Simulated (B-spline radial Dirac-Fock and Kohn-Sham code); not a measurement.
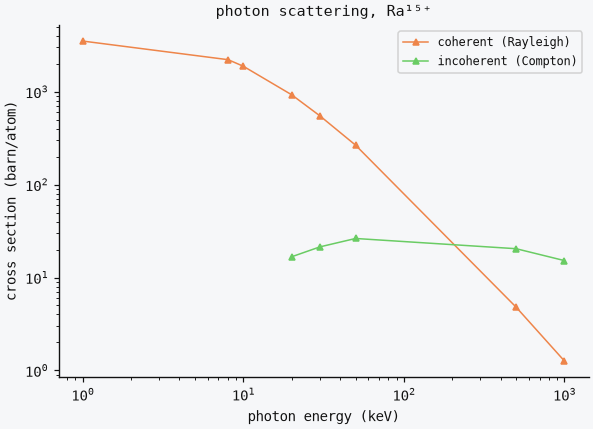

**Figure.** Coherent and incoherent photon scattering cross sections against photon energy, computed at the marked points and joined by straight lines. It refers to the ion Ra¹⁵⁺, configuration [Xe] 4f14 5d5. Method: Thomson × f² and Klein–Nishina × S on Dirac–Fock densities, without anomalous dispersion (computed with a B-spline radial atomic code).

Coherent scattering falls from 3510 b at 1.00 keV to 1.26 b at 1.00 MeV. Incoherent scattering is largest at 50.0 keV among the points computed (26.3 b), and it overtakes the coherent part between 50.0 keV and 500 keV.
